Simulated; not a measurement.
**Molecular dynamics of TaClF₄ (part 1 of 4)**

The run: molecular dynamics of TaClF₄. Method and program: RKS PBE-D4/def2-SVP.

It belongs to a series of runs on one base structure; here: dynamics from the last frame of an earlier run. Figures and captions count atoms from 1; the log counts them from 0 in places.

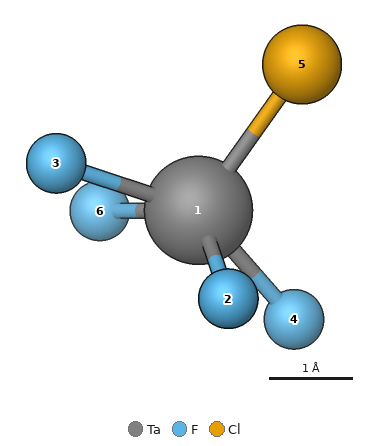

*The starting structure (ball-and-stick view, seen at a tilt; atoms are numbered from 1 in the order of the input). Sticks mark near contacts.*

### Input file
```yaml
crystal:
  periodic: [false, false, false]
  atoms:
    - { symbol: Ta, position_ang: [-0.167497, -0.016576, -0.026722] }
    - { symbol: F, position_ang: [1.466412, 0.730977, -0.358676] }
    - { symbol: F, position_ang: [0.274835, -0.246604, 1.886176] }
    - { symbol: F, position_ang: [0.126382, -0.37045, -1.854054] }
    - { symbol: Cl, position_ang: [-1.344855, 1.890557, 0.127254] }
    - { symbol: F, position_ang: [-0.855683, -1.737866, 0.381774] }
basis:
  gaussian: { orbitals: def2-SVP }
hamiltonian:
  xc: pbe
  dispersion: d4
md:
  timestep: 1.0
  n_steps: 166
  ensemble: nvt_langevin
  temperature: 500.0
  initial_velocities: maxwell_boltzmann
  seed: 554161
  friction: 0.05
  temperature_schedule:
    - { n_steps: 41, end_temperature: 500.0 }
    - { n_steps: 125, end_temperature: 10.0 }
```

Run on 2 threads of AMD EPYC (Zen 3), 24 GiB of memory available, shared host.

Launch command:
```bash
dft run input.yaml --threads 2 --pin off --max-ram 3072MiB --backend cpu --events-out ev --progress --plain --runs-dir out
```

### The program's output
```
Engine: dft, x86_64-unknown-linux-gnu
Functional definition: PBE
  parameter kappa = 0.804
  parameter beta = 0.06672455060314922
  exchange = pbe_x(kappa = kappa, mu = beta*pi^2/3)
  correlation = pbe_c(beta = beta)
1091 factors; their error is unknown
mean field evaluation 1: about -24915.6327 eV, gradient 7.0e1 eV
mean field evaluation 2: about -24725.5255 eV, gradient 3.2e2 eV
mean field evaluation 4: about -24921.9731 eV, gradient 3.4e1 eV
mean field evaluation 8: about -24923.9103 eV, gradient 3.7e-1 eV
mean field evaluation 16: about -24923.8427 eV, gradient 9.3e-4 eV
mean field -24923.84268256 eV, -915.9343245968 hartree, gradient 3.8e-5 eV, S^2 0.000000; 0 other end points of the search recorded, 0 dependent functions left out
the calculation of the forces begins
reference -24923.84274615 eV, -915.9343269337 hartree; 33, 33 occupied and 73, 73 virtual orbitals, 1091 factors
md step     0: t =     0.00 fs  T =   416.7 K (target 500.0 K)  F+E_penalty+E_count = -24923.96840357 eV  E_kin = 0.323150 eV  (29 SCF iters)
these checks for a lower state are left out or cut short: starts, cluster_reference, orbital_swaps, neighbouring_geometries, increment
1091 factors; their error is unknown
mean field -24923.85773343 eV, -915.9348777060 hartree, gradient 2.4e-5 eV, S^2 0.000000; 0 other end points of the search recorded, 0 dependent functions left out
the calculation of the forces begins
reference -24923.85779702 eV, -915.9348800429 hartree; 33, 33 occupied and 73, 73 virtual orbitals, 1091 factors
md step     1: t =     1.00 fs  T =   447.1 K (target 500.0 K)  F+E_penalty+E_count = -24923.98346948 eV  E_kin = 0.346767 eV  (30 SCF iters)
[... from here on the SCF iterations and repeated set-up lines of each step are left out, up to the last step ...]
md step     2: t =     2.00 fs  T =   646.9 K (target 500.0 K)  F+E_penalty+E_count = -24924.00586267 eV  E_kin = 0.501685 eV  (31 SCF iters)
md step     3: t =     3.00 fs  T =   783.9 K (target 500.0 K)  F+E_penalty+E_count = -24924.03612554 eV  E_kin = 0.607924 eV  (30 SCF iters)
md step     4: t =     4.00 fs  T =   799.9 K (target 500.0 K)  F+E_penalty+E_count = -24924.07245211 eV  E_kin = 0.620336 eV  (29 SCF iters)
md step     5: t =     5.00 fs  T =   776.2 K (target 500.0 K)  F+E_penalty+E_count = -24924.11011895 eV  E_kin = 0.601959 eV  (29 SCF iters)
md step     6: t =     6.00 fs  T =   745.8 K (target 500.0 K)  F+E_penalty+E_count = -24924.14516312 eV  E_kin = 0.578440 eV  (30 SCF iters)
md step     7: t =     7.00 fs  T =   633.5 K (target 500.0 K)  F+E_penalty+E_count = -24924.17345488 eV  E_kin = 0.491298 eV  (31 SCF iters)
md step     8: t =     8.00 fs  T =   707.1 K (target 500.0 K)  F+E_penalty+E_count = -24924.19887997 eV  E_kin = 0.548377 eV  (30 SCF iters)
md step     9: t =     9.00 fs  T =   734.8 K (target 500.0 K)  F+E_penalty+E_count = -24924.22615076 eV  E_kin = 0.569852 eV  (31 SCF iters)
md step    10: t =    10.00 fs  T =   752.1 K (target 500.0 K)  F+E_penalty+E_count = -24924.25326313 eV  E_kin = 0.583296 eV  (30 SCF iters)
md step    11: t =    11.00 fs  T =   564.6 K (target 500.0 K)  F+E_penalty+E_count = -24924.27713972 eV  E_kin = 0.437910 eV  (30 SCF iters)
md step    12: t =    12.00 fs  T =   597.1 K (target 500.0 K)  F+E_penalty+E_count = -24924.29897229 eV  E_kin = 0.463085 eV  (31 SCF iters)
md step    13: t =    13.00 fs  T =   504.0 K (target 500.0 K)  F+E_penalty+E_count = -24924.32334140 eV  E_kin = 0.390861 eV  (31 SCF iters)
md step    14: t =    14.00 fs  T =   501.8 K (target 500.0 K)  F+E_penalty+E_count = -24924.34944482 eV  E_kin = 0.389155 eV  (31 SCF iters)
md step    15: t =    15.00 fs  T =   531.7 K (target 500.0 K)  F+E_penalty+E_count = -24924.37492750 eV  E_kin = 0.412387 eV  (30 SCF iters)
md step    16: t =    16.00 fs  T =   562.4 K (target 500.0 K)  F+E_penalty+E_count = -24924.39874854 eV  E_kin = 0.436186 eV  (31 SCF iters)
md step    17: t =    17.00 fs  T =   560.8 K (target 500.0 K)  F+E_penalty+E_count = -24924.42070236 eV  E_kin = 0.434950 eV  (30 SCF iters)
md step    18: t =    18.00 fs  T =   721.5 K (target 500.0 K)  F+E_penalty+E_count = -24924.44034399 eV  E_kin = 0.559541 eV  (31 SCF iters)
md step    19: t =    19.00 fs  T =   888.6 K (target 500.0 K)  F+E_penalty+E_count = -24924.45777230 eV  E_kin = 0.689182 eV  (30 SCF iters)
md step    20: t =    20.00 fs  T =   935.4 K (target 500.0 K)  F+E_penalty+E_count = -24924.47188463 eV  E_kin = 0.725454 eV  (31 SCF iters)
md step    21: t =    21.00 fs  T =   825.7 K (target 500.0 K)  F+E_penalty+E_count = -24924.48041353 eV  E_kin = 0.640379 eV  (31 SCF iters)
md step    22: t =    22.00 fs  T =   856.3 K (target 500.0 K)  F+E_penalty+E_count = -24924.48317026 eV  E_kin = 0.664130 eV  (31 SCF iters)
md step    23: t =    23.00 fs  T =   957.9 K (target 500.0 K)  F+E_penalty+E_count = -24924.47979654 eV  E_kin = 0.742915 eV  (30 SCF iters)
md step    24: t =    24.00 fs  T =   812.5 K (target 500.0 K)  F+E_penalty+E_count = -24924.47321905 eV  E_kin = 0.630129 eV  (30 SCF iters)
md step    25: t =    25.00 fs  T =   891.8 K (target 500.0 K)  F+E_penalty+E_count = -24924.46608014 eV  E_kin = 0.691683 eV  (30 SCF iters)
md step    26: t =    26.00 fs  T =   918.8 K (target 500.0 K)  F+E_penalty+E_count = -24924.45560998 eV  E_kin = 0.712609 eV  (31 SCF iters)
md step    27: t =    27.00 fs  T =   946.6 K (target 500.0 K)  F+E_penalty+E_count = -24924.44157214 eV  E_kin = 0.734172 eV  (30 SCF iters)
md step    28: t =    28.00 fs  T =   897.9 K (target 500.0 K)  F+E_penalty+E_count = -24924.42821220 eV  E_kin = 0.696409 eV  (31 SCF iters)
md step    29: t =    29.00 fs  T =   969.7 K (target 500.0 K)  F+E_penalty+E_count = -24924.41512098 eV  E_kin = 0.752065 eV  (30 SCF iters)
md step    30: t =    30.00 fs  T =   976.7 K (target 500.0 K)  F+E_penalty+E_count = -24924.40402056 eV  E_kin = 0.757504 eV  (30 SCF iters)
md step    31: t =    31.00 fs  T =   966.1 K (target 500.0 K)  F+E_penalty+E_count = -24924.39504980 eV  E_kin = 0.749276 eV  (30 SCF iters)
md step    32: t =    32.00 fs  T =   985.9 K (target 500.0 K)  F+E_penalty+E_count = -24924.38261961 eV  E_kin = 0.764631 eV  (31 SCF iters)
md step    33: t =    33.00 fs  T =   888.4 K (target 500.0 K)  F+E_penalty+E_count = -24924.36941903 eV  E_kin = 0.688985 eV  (32 SCF iters)
md step    34: t =    34.00 fs  T =   883.2 K (target 500.0 K)  F+E_penalty+E_count = -24924.35629514 eV  E_kin = 0.684961 eV  (31 SCF iters)
md step    35: t =    35.00 fs  T =   707.5 K (target 500.0 K)  F+E_penalty+E_count = -24924.34637973 eV  E_kin = 0.548681 eV  (31 SCF iters)
md step    36: t =    36.00 fs  T =   618.4 K (target 500.0 K)  F+E_penalty+E_count = -24924.34034363 eV  E_kin = 0.479625 eV  (29 SCF iters)
md step    37: t =    37.00 fs  T =   627.5 K (target 500.0 K)  F+E_penalty+E_count = -24924.33849302 eV  E_kin = 0.486650 eV  (31 SCF iters)
md step    38: t =    38.00 fs  T =   658.4 K (target 500.0 K)  F+E_penalty+E_count = -24924.34036144 eV  E_kin = 0.510650 eV  (31 SCF iters)
md step    39: t =    39.00 fs  T =   516.2 K (target 500.0 K)  F+E_penalty+E_count = -24924.34905750 eV  E_kin = 0.400371 eV  (30 SCF iters)
md step    40: t =    40.00 fs  T =   561.1 K (target 500.0 K)  F+E_penalty+E_count = -24924.36366752 eV  E_kin = 0.435204 eV  (30 SCF iters)
md step    41: t =    41.00 fs  T =   579.5 K (target 500.0 K)  F+E_penalty+E_count = -24924.37853242 eV  E_kin = 0.449475 eV  (31 SCF iters)
md step    42: t =    42.00 fs  T =   688.4 K (target 498.0 K)  F+E_penalty+E_count = -24924.39367418 eV  E_kin = 0.533870 eV  (31 SCF iters)
md step    43: t =    43.00 fs  T =   734.8 K (target 494.1 K)  F+E_penalty+E_count = -24924.40731731 eV  E_kin = 0.569914 eV  (31 SCF iters)
md step    44: t =    44.00 fs  T =   798.5 K (target 490.2 K)  F+E_penalty+E_count = -24924.42049111 eV  E_kin = 0.619248 eV  (31 SCF iters)
md step    45: t =    45.00 fs  T =   766.2 K (target 486.3 K)  F+E_penalty+E_count = -24924.43252801 eV  E_kin = 0.594259 eV  (30 SCF iters)
md step    46: t =    46.00 fs  T =   757.0 K (target 482.4 K)  F+E_penalty+E_count = -24924.43957680 eV  E_kin = 0.587128 eV  (30 SCF iters)
md step    47: t =    47.00 fs  T =   656.8 K (target 478.4 K)  F+E_penalty+E_count = -24924.43849178 eV  E_kin = 0.509365 eV  (30 SCF iters)
md step    48: t =    48.00 fs  T =   693.0 K (target 474.5 K)  F+E_penalty+E_count = -24924.43357987 eV  E_kin = 0.537449 eV  (30 SCF iters)
md step    49: t =    49.00 fs  T =   699.3 K (target 470.6 K)  F+E_penalty+E_count = -24924.42561368 eV  E_kin = 0.542324 eV  (31 SCF iters)
md step    50: t =    50.00 fs  T =   720.4 K (target 466.7 K)  F+E_penalty+E_count = -24924.41028949 eV  E_kin = 0.558744 eV  (31 SCF iters)
md step    51: t =    51.00 fs  T =   626.5 K (target 462.8 K)  F+E_penalty+E_count = -24924.39062220 eV  E_kin = 0.485876 eV  (30 SCF iters)
md step    52: t =    52.00 fs  T =   658.7 K (target 458.8 K)  F+E_penalty+E_count = -24924.36845178 eV  E_kin = 0.510836 eV  (30 SCF iters)
md step    53: t =    53.00 fs  T =   610.0 K (target 454.9 K)  F+E_penalty+E_count = -24924.34458043 eV  E_kin = 0.473087 eV  (31 SCF iters)
md step    54: t =    54.00 fs  T =   639.9 K (target 451.0 K)  F+E_penalty+E_count = -24924.32371147 eV  E_kin = 0.496304 eV  (30 SCF iters)
md step    55: t =    55.00 fs  T =   583.5 K (target 447.1 K)  F+E_penalty+E_count = -24924.30378044 eV  E_kin = 0.452551 eV  (30 SCF iters)
md step    56: t =    56.00 fs  T =   712.1 K (target 443.2 K)  F+E_penalty+E_count = -24924.28386188 eV  E_kin = 0.552304 eV  (30 SCF iters)
md step    57: t =    57.00 fs  T =   732.8 K (target 439.2 K)  F+E_penalty+E_count = -24924.26526309 eV  E_kin = 0.568293 eV  (31 SCF iters)
md step    58: t =    58.00 fs  T =   695.9 K (target 435.3 K)  F+E_penalty+E_count = -24924.24830018 eV  E_kin = 0.539690 eV  (30 SCF iters)
md step    59: t =    59.00 fs  T =   794.6 K (target 431.4 K)  F+E_penalty+E_count = -24924.23434110 eV  E_kin = 0.616249 eV  (30 SCF iters)
md step    60: t =    60.00 fs  T =   777.3 K (target 427.5 K)  F+E_penalty+E_count = -24924.22209247 eV  E_kin = 0.602861 eV  (30 SCF iters)
md step    61: t =    61.00 fs  T =   822.0 K (target 423.6 K)  F+E_penalty+E_count = -24924.21123900 eV  E_kin = 0.637496 eV  (30 SCF iters)
md step    62: t =    62.00 fs  T =   806.5 K (target 419.6 K)  F+E_penalty+E_count = -24924.20243234 eV  E_kin = 0.625489 eV  (30 SCF iters)
md step    63: t =    63.00 fs  T =   730.7 K (target 415.7 K)  F+E_penalty+E_count = -24924.19603297 eV  E_kin = 0.566693 eV  (30 SCF iters)
md step    64: t =    64.00 fs  T =   678.2 K (target 411.8 K)  F+E_penalty+E_count = -24924.19436859 eV  E_kin = 0.526006 eV  (30 SCF iters)
md step    65: t =    65.00 fs  T =   574.1 K (target 407.9 K)  F+E_penalty+E_count = -24924.19928039 eV  E_kin = 0.445227 eV  (30 SCF iters)
md step    66: t =    66.00 fs  T =   630.5 K (target 404.0 K)  F+E_penalty+E_count = -24924.20796144 eV  E_kin = 0.488989 eV  (30 SCF iters)
md step    67: t =    67.00 fs  T =   576.8 K (target 400.0 K)  F+E_penalty+E_count = -24924.21624435 eV  E_kin = 0.447351 eV  (30 SCF iters)
md step    68: t =    68.00 fs  T =   505.5 K (target 396.1 K)  F+E_penalty+E_count = -24924.22494874 eV  E_kin = 0.392064 eV  (30 SCF iters)
md step    69: t =    69.00 fs  T =   453.6 K (target 392.2 K)  F+E_penalty+E_count = -24924.23399538 eV  E_kin = 0.351760 eV  (30 SCF iters)
md step    70: t =    70.00 fs  T =   424.9 K (target 388.3 K)  F+E_penalty+E_count = -24924.24405147 eV  E_kin = 0.329543 eV  (30 SCF iters)
md step    71: t =    71.00 fs  T =   560.3 K (target 384.4 K)  F+E_penalty+E_count = -24924.25592865 eV  E_kin = 0.434535 eV  (31 SCF iters)
md step    72: t =    72.00 fs  T =   493.3 K (target 380.4 K)  F+E_penalty+E_count = -24924.26501101 eV  E_kin = 0.382579 eV  (31 SCF iters)
md step    73: t =    73.00 fs  T =   569.7 K (target 376.5 K)  F+E_penalty+E_count = -24924.27074901 eV  E_kin = 0.441847 eV  (30 SCF iters)
md step    74: t =    74.00 fs  T =   690.6 K (target 372.6 K)  F+E_penalty+E_count = -24924.27334617 eV  E_kin = 0.535578 eV  (30 SCF iters)
md step    75: t =    75.00 fs  T =   653.5 K (target 368.7 K)  F+E_penalty+E_count = -24924.27172175 eV  E_kin = 0.506820 eV  (30 SCF iters)
md step    76: t =    76.00 fs  T =   537.7 K (target 364.8 K)  F+E_penalty+E_count = -24924.26905867 eV  E_kin = 0.417050 eV  (31 SCF iters)
md step    77: t =    77.00 fs  T =   555.3 K (target 360.8 K)  F+E_penalty+E_count = -24924.26969625 eV  E_kin = 0.430647 eV  (30 SCF iters)
md step    78: t =    78.00 fs  T =   448.9 K (target 356.9 K)  F+E_penalty+E_count = -24924.27100173 eV  E_kin = 0.348149 eV  (30 SCF iters)
md step    79: t =    79.00 fs  T =   529.5 K (target 353.0 K)  F+E_penalty+E_count = -24924.27053856 eV  E_kin = 0.410663 eV  (30 SCF iters)
md step    80: t =    80.00 fs  T =   572.2 K (target 349.1 K)  F+E_penalty+E_count = -24924.26849796 eV  E_kin = 0.443771 eV  (31 SCF iters)
md step    81: t =    81.00 fs  T =   596.4 K (target 345.2 K)  F+E_penalty+E_count = -24924.26916920 eV  E_kin = 0.462567 eV  (31 SCF iters)
md step    82: t =    82.00 fs  T =   563.3 K (target 341.2 K)  F+E_penalty+E_count = -24924.27474798 eV  E_kin = 0.436843 eV  (31 SCF iters)
md step    83: t =    83.00 fs  T =   623.2 K (target 337.3 K)  F+E_penalty+E_count = -24924.28587000 eV  E_kin = 0.483323 eV  (31 SCF iters)
md step    84: t =    84.00 fs  T =   639.9 K (target 333.4 K)  F+E_penalty+E_count = -24924.30129592 eV  E_kin = 0.496295 eV  (31 SCF iters)
md step    85: t =    85.00 fs  T =   592.6 K (target 329.5 K)  F+E_penalty+E_count = -24924.31829036 eV  E_kin = 0.459630 eV  (31 SCF iters)
md step    86: t =    86.00 fs  T =   713.9 K (target 325.6 K)  F+E_penalty+E_count = -24924.33812061 eV  E_kin = 0.553711 eV  (30 SCF iters)
md step    87: t =    87.00 fs  T =   650.8 K (target 321.6 K)  F+E_penalty+E_count = -24924.36206445 eV  E_kin = 0.504707 eV  (30 SCF iters)
md step    88: t =    88.00 fs  T =   632.3 K (target 317.7 K)  F+E_penalty+E_count = -24924.38695034 eV  E_kin = 0.490382 eV  (31 SCF iters)
md step    89: t =    89.00 fs  T =   619.5 K (target 313.8 K)  F+E_penalty+E_count = -24924.40781492 eV  E_kin = 0.480454 eV  (31 SCF iters)
md step    90: t =    90.00 fs  T =   604.0 K (target 309.9 K)  F+E_penalty+E_count = -24924.42676389 eV  E_kin = 0.468437 eV  (31 SCF iters)
md step    91: t =    91.00 fs  T =   651.2 K (target 306.0 K)  F+E_penalty+E_count = -24924.44720251 eV  E_kin = 0.505055 eV  (31 SCF iters)
md step    92: t =    92.00 fs  T =   604.3 K (target 302.0 K)  F+E_penalty+E_count = -24924.46547805 eV  E_kin = 0.468672 eV  (30 SCF iters)
md step    93: t =    93.00 fs  T =   540.7 K (target 298.1 K)  F+E_penalty+E_count = -24924.48099453 eV  E_kin = 0.419376 eV  (31 SCF iters)
md step    94: t =    94.00 fs  T =   555.4 K (target 294.2 K)  F+E_penalty+E_count = -24924.49364569 eV  E_kin = 0.430755 eV  (31 SCF iters)
md step    95: t =    95.00 fs  T =   438.7 K (target 290.3 K)  F+E_penalty+E_count = -24924.50403132 eV  E_kin = 0.340201 eV  (31 SCF iters)
md step    96: t =    96.00 fs  T =   429.3 K (target 286.4 K)  F+E_penalty+E_count = -24924.51459247 eV  E_kin = 0.332959 eV  (30 SCF iters)
md step    97: t =    97.00 fs  T =   362.7 K (target 282.4 K)  F+E_penalty+E_count = -24924.52499624 eV  E_kin = 0.281258 eV  (30 SCF iters)
md step    98: t =    98.00 fs  T =   409.7 K (target 278.5 K)  F+E_penalty+E_count = -24924.53422939 eV  E_kin = 0.317743 eV  (30 SCF iters)
md step    99: t =    99.00 fs  T =   342.0 K (target 274.6 K)  F+E_penalty+E_count = -24924.54153003 eV  E_kin = 0.265256 eV  (30 SCF iters)
md step   100: t =   100.00 fs  T =   306.0 K (target 270.7 K)  F+E_penalty+E_count = -24924.54642308 eV  E_kin = 0.237343 eV  (31 SCF iters)
md step   101: t =   101.00 fs  T =   322.1 K (target 266.8 K)  F+E_penalty+E_count = -24924.54977728 eV  E_kin = 0.249808 eV  (31 SCF iters)
md step   102: t =   102.00 fs  T =   357.5 K (target 262.8 K)  F+E_penalty+E_count = -24924.55311498 eV  E_kin = 0.277251 eV  (31 SCF iters)
md step   103: t =   103.00 fs  T =   329.0 K (target 258.9 K)  F+E_penalty+E_count = -24924.55575917 eV  E_kin = 0.255158 eV  (31 SCF iters)
md step   104: t =   104.00 fs  T =   307.7 K (target 255.0 K)  F+E_penalty+E_count = -24924.55642176 eV  E_kin = 0.238675 eV  (30 SCF iters)
```

The PBE-D4/def2-SVP dynamics run behind this (6 atoms in its input) took 4.6 min (wall time) on 2 threads of AMD EPYC 7B13 (Zen 3). The machine was shared with other jobs. The program was a development build.
